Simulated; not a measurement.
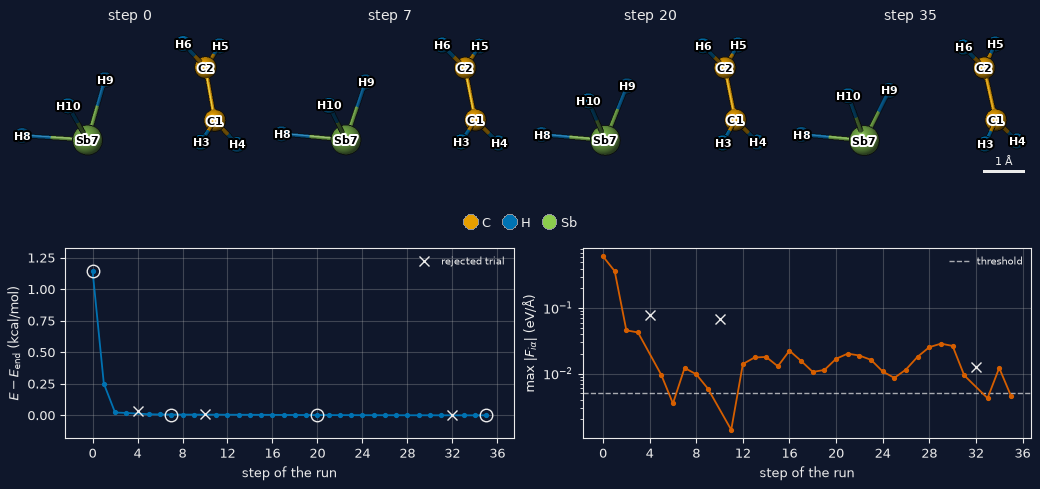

Frames of a relaxation of C₂H₇Sb, marked on the history of the run. Style: ball-and-stick. Shown at a tilt.

Computed with RKS PBE0-D4/def2-TZVP.

The input:
```yaml
crystal:
  periodic: [false, false, false]
  atoms:
    - {symbol: C, position_ang: [-0.514742, 0.177772, -1.627563]}
    - {symbol: C, position_ang: [0.682497, -0.394463, -1.421928]}
    - {symbol: H, position_ang: [-1.448558, -0.408378, -1.616252]}
    - {symbol: H, position_ang: [-0.613823, 1.258813, -1.823203]}
    - {symbol: H, position_ang: [1.615112, 0.193313, -1.433831]}
    - {symbol: H, position_ang: [0.781832, -1.475648, -1.227558]}
    - {symbol: Sb, position_ang: [-0.602157, 0.610381, 1.938535]}
    - {symbol: H, position_ang: [-0.431339, 0.488751, 3.666992]}
    - {symbol: H, position_ang: [1.119689, 0.665034, 1.747893]}
    - {symbol: H, position_ang: [-0.588412, -1.115575, 1.796916]}
basis:
  gaussian: {orbitals: def2-TZVP}
hamiltonian: {xc: pbe0, dispersion: d4}
relax: {f_tol: 0.005, max_steps: 200}
```

Run as
```bash
dft run in.yaml --threads 4 --pin off --events-out ev --progress --plain --max-ram 9574MiB
```

Q: Describe the path.

A: H9 moves most after the best rigid fit: 0.31 Å. Largest moves by element: H 0.31 Å, Sb 0.13 Å, C 0.07 Å. Among the contacts that change: Sb7–H8 1.741 → 1.714 Å, Sb7–H10 1.732 → 1.706 Å, C1–C2 1.343 → 1.324 Å, C1–H3 1.103 → 1.085 Å. After 32 accepted moves (35 points after the start) the energy has fallen by 1.15 kcal/mol. The largest force component goes from 0.61 to 0.0046 eV/Å. The line search rejected the trial steps at points 4, 10, 32 of the run, counted from 0. The forces were under the threshold at step 6 (counted from 0), but the run went on from there. From step 0 to 7: H9 moves most (0.06 Å), energy −1.14 kcal/mol. From step 7 to 20: H atoms move most (0.12 Å), energy 0.00 kcal/mol. From step 20 to 35: H atoms move most (0.14 Å), energy 0.00 kcal/mol.

```tsv
step	E − E(0), kcal/mol	largest force component, eV/Å	note
0	0.00	0.6134	
1	-0.89	0.3656	
2	-1.12	0.0457	
3	-1.13	0.0424	
4	-1.11	0.0780	rejected
5	-1.14	0.0095	
6	-1.14	0.0035	
7	-1.14	0.0122	
8	-1.14	0.0097	
9	-1.14	0.0059	
10	-1.14	0.0678	rejected
11	-1.14	0.0014	
13	-1.14	0.0176	
14	-1.14	0.0179	
15	-1.14	0.0129	
17	-1.14	0.0156	
18	-1.14	0.0106	
19	-1.14	0.0113	
21	-1.14	0.0202	
22	-1.14	0.0188	
23	-1.14	0.0162	
24	-1.14	0.0108	
26	-1.15	0.0115	
27	-1.15	0.0181	
28	-1.15	0.0253	
30	-1.15	0.0264	
31	-1.15	0.0094	
32	-1.15	0.0127	rejected
34	-1.15	0.0122	
35	-1.15	0.0046
```

Limits of the set-up: the start holds two separate molecules, 3.3 Å apart at their closest, whose relative position is a soft coordinate.

Time and hardware: a run of the PBE0-D4/def2-TZVP relaxation behind this (10 atoms in its input) needed 60 s of wall time on 4 threads of Arm Neoverse V1. The host was shared with other jobs. The program was a development build.
